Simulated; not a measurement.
## GeSiH4F (SMILES F[SiH][GeH3]): methods side by side

GeSiH4F: 7 atoms, total charge 0, spin state doublet. SMILES: `F[SiH][GeH3]`. The shape was relaxed beforehand at wB97X-V/def2-SVP.

```csv
atom,x (Å),y (Å),z (Å)
F,-0.8112,-1.7854,1.4344
Si,-0.8896,-1.1395,-0.0692
Ge,0.3260,0.9125,-0.0874
H,-0.3162,-2.1540,-1.0123
H,0.2984,1.4758,-1.5172
H,-0.3342,1.9205,0.8629
H,1.7879,0.7021,0.3430
```

Quantity: the dissociation energy of the Ge3–Si2 bond into doublet GeH3 and singlet SiHF (shapes relaxed at wB97X-V/def2-SVP, no zero-point term), in eV. The values are calculated.

```json
{"level": "UHF/def2-TZVP", "kind": "Hartree–Fock", "program": "unnamed code", "value (eV)": "1.71", "CPU time (all runs)": "7.4 s"}
{"level": "UPBE/def2-TZVP", "kind": "GGA", "program": "unnamed code", "value (eV)": "2.02", "CPU time (all runs)": "9.1 s"}
{"level": "U-r2SCAN/def2-TZVP", "kind": "meta-GGA", "program": "unnamed code", "value (eV)": "2.19", "CPU time (all runs)": "21 s"}
{"level": "UB3LYP/def2-TZVP", "kind": "global hybrid", "program": "unnamed code", "value (eV)": "1.80", "CPU time (all runs)": "10 s"}
{"level": "UPBE0-D4/def2-TZVP", "kind": "global hybrid", "program": "unnamed code", "value (eV)": "2.15", "CPU time (all runs)": "11 s"}
{"level": "U-wB97M-V/def2-TZVP", "kind": "range-separated hybrid", "program": "unnamed code", "value (eV)": "1.77", "CPU time (all runs)": "45 s"}
{"level": "UMP2/def2-TZVP", "kind": "perturbation theory", "program": "unnamed code", "value (eV)": "2.01", "CPU time (all runs)": "10 s"}
```

All-electron rows without a relativistic Hamiltonian named are non-relativistic. The values span 1.71 to 2.19 eV. Hartree–Fock misses the correlation of the electron pair that is broken and comes out low. A fragment with an even electron count was run as a singlet and may have a lower triplet. Measured bond enthalpies also hold zero-point and thermal terms, a few tenths of an eV less. In the correlated wave-function rows the outer d shell of Ge is correlated, in sets not made for it. CPU times are rough (shared hosts): they show what a rung costs within a factor of a few.

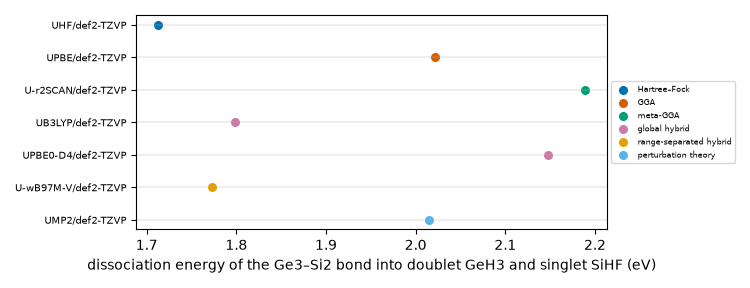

The values of the table, level by level.

Hardware used for the timed runs behind this: one thread of Intel Xeon Platinum 8259CL (Skylake/Cascade Lake). The machines were shared, and the program was a development build.
